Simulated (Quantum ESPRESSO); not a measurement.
# The band structure of AlN

A single layer of AlN with a hexagonal cell, flat; a = 3.127 Å in the plane. The bands below were taken from a PBE calculation by Quantum ESPRESSO (a plane-wave cutoff of 980 eV). Dots are the computed points. Zero is the top of the valence band.

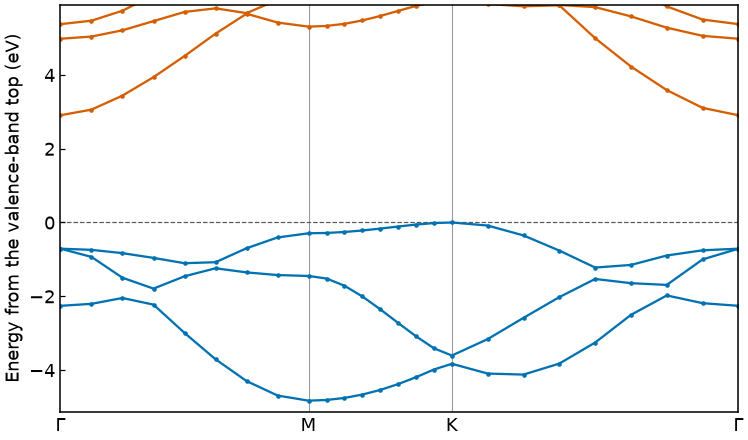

**Where on the path is the highest filled state?** At K.

**Where does the lowest empty state lie?** At Γ.

**Is the gap on this path direct, and how large is it?** Indirect, 2.91 eV; the smallest vertical gap is 3.62 eV.

PBE as a rule gives too small a gap, so the measured one is probably larger.

Measured cost of this study's runs, whether or not they are used above (Quantum ESPRESSO's pw.x, PBE, AlN, 2 atoms, cutoff 72 Ry), all on 8 MPI ranks of Intel Xeon 6975P-C (Granite Rapids), shared host:

| run | k-mesh | wall time |
| --- | --- | --- |
| SCF | 12×12×1 | 6.6 s |
| bands at fixed density | – | 3.8 s |

Each time is that of one step. Some steps read the files of earlier runs, which need not all be listed here.

[This study's Quantum ESPRESSO runs used version 7.5.]
